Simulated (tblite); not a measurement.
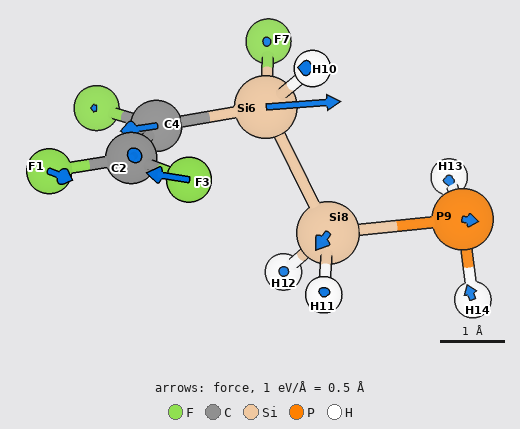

Starting geometry of C2H5F4PSi2 with the computed forces as blue arrows. Style: ball-and-stick. Shown at a tilt.

Theory: GFN2-xTB geometry optimisation, gas phase (tblite). 

Question: What follows when this structure is relaxed?

Answer: It isn't relaxed: the largest force vector, on a Si atom, is 2.42 eV/Å. The final displacements have little in common with the starting forces (cosine between the two patterns 0.16). The largest moves after the best rigid fit, 2.10 Å, are those of F atoms. By element the largest moves are F 2.10 Å, H 1.17 Å, C 0.64 Å, Si 0.51 Å, P 0.28 Å. Some distances before and after: C–Si 1.819 → 1.904 Å, H–Si 1.494 → 1.456 Å, C–F 1.364 → 1.327 Å, H–P 1.411 → 1.381 Å. Bond angles that change, for instance: Si–Si–H 110.1° → 126.0°, F–C–F 119.6° → 110.1°, F–C–C 119.9° → 128.0°. Among other motions, groups turn about C–Si by about 80°, Si–Si by about 30°. Over 165 geometry steps the energy falls by 8.94 kcal/mol. Cost: 4.3 s on 1 thread of Intel(R) Xeon(R) Platinum 8259CL CPU @ 2.50GHz, with other jobs on the host.
